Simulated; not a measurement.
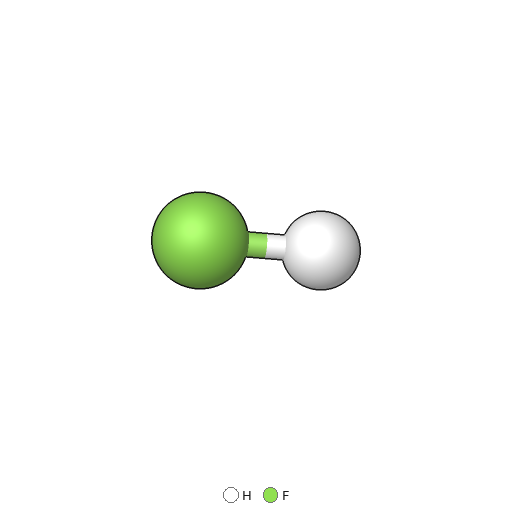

The computed structure is the end point of a PBE0-D4/def2-TZVP optimisation. Method: RKS PBE0-D4/def2-TZVP.

Predict the main results.

The species is HF.
- dipole moment: 1.93 D
- harmonic zero-point energy: 24.8 kJ/mol

Timing: the PBE0-D4/def2-TZVP vibrational analysis behind this (2 atoms in its input) took 0.75 s of wall time on 4 threads of Arm Neoverse V2. The host was shared, so the time is rough. The program was a development build.
